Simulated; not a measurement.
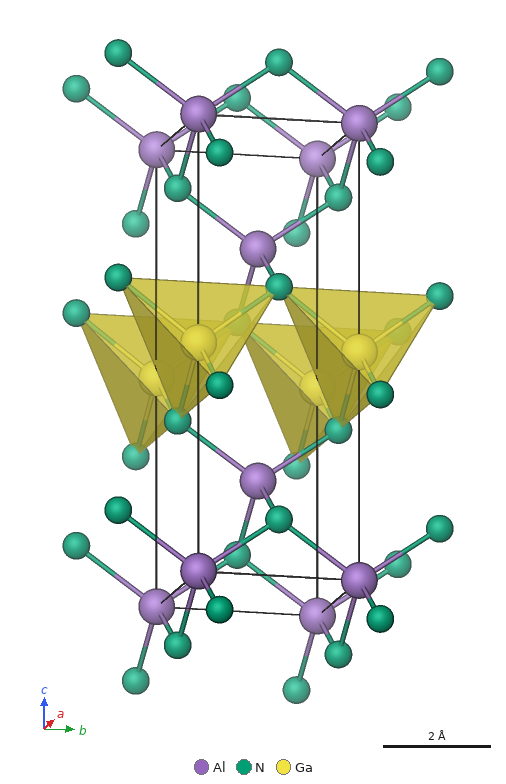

Polyhedral representation of a periodic structure, projected from a general direction. The parallelepiped is the conventional unit cell. Some atoms of the next cells are drawn as well.

Al3GaN4, space group P-4m2 (No. 115), a = 3.11 Å, b = 3.11 Å, c = 8.79 Å, α = 90.00°, β = 90.00°, γ = 90.00°.

Computational set-up: unnamed code, difference of finished runs, DFT, PBE0, plane waves, PAW, wavefunction cutoff 420 eV.

Q: What is the band gap, if any?

A: An insulator at this level, with a gap of 5.18 eV.

The structure comes from a structure type filled with these elements by a generator (whether the compound takes this form wasn't checked). Earlier steps of the study, as a rule a relaxation of our own, may have changed the cell and positions, so they can lie some per cent off the listed ones. It went into a calculation with the program.
